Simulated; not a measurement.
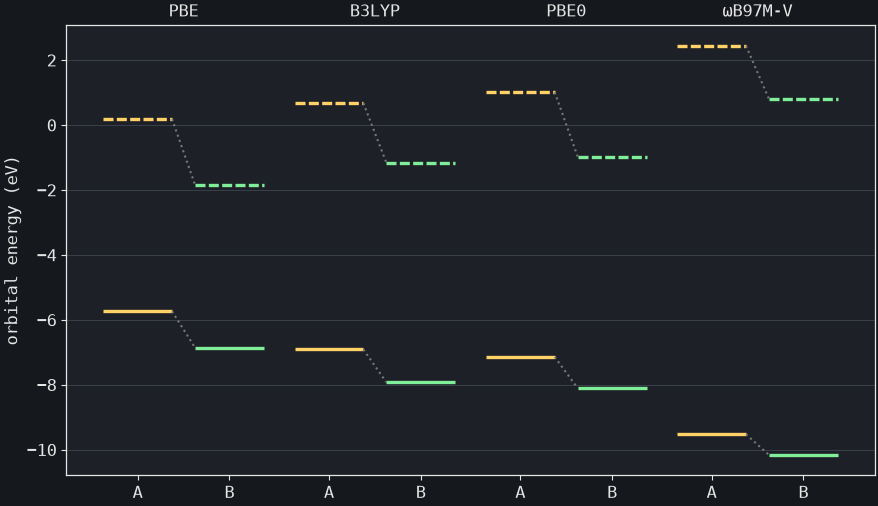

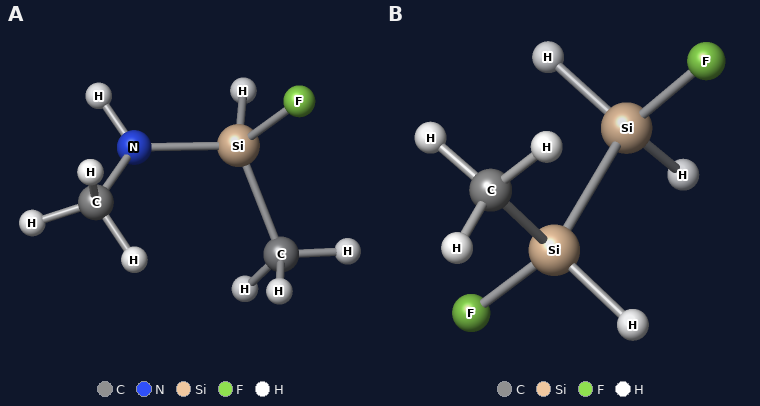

One change: A, C₂H₈FNSi (SMILES CN[Si@H](C)F), becomes B, CH₆F₂Si₂ (SMILES C[Si@@H](F)[SiH2]F). CH₄N (bound through N) on Si is replaced by SiH₂F (bound through Si). HOMO (solid) and LUMO (dashed) computed in def2-TZVPP at PBE0-D4/def2-TZVP geometries, both minima by their frequencies, gas phase. Empty levels above zero depend strongly on the basis.

### What does the change do to HOMO and LUMO?

PBE: the HOMO falls by 1.12 eV, the LUMO falls by 2.03 eV, and the separation goes from 5.92 to 5.01 eV. B3LYP: the HOMO falls by 1.01 eV, the LUMO falls by 1.83 eV, and the separation goes from 7.59 to 6.77 eV. PBE0: the HOMO falls by 0.96 eV, the LUMO falls by 1.98 eV, and the separation goes from 8.16 to 7.13 eV. ωB97M-V: the HOMO falls by 0.64 eV, the LUMO falls by 1.64 eV, and the separation goes from 11.97 to 10.97 eV.

### Do the functionals agree on the effect?

They agree on the direction for both levels; the HOMO shift lies between −1.12 and −0.64 eV and the LUMO shift between −2.03 and −1.64 eV, while the separations themselves differ by up to 6.0 eV between functionals.

Known limits of this run: one conformer of each flexible molecule.
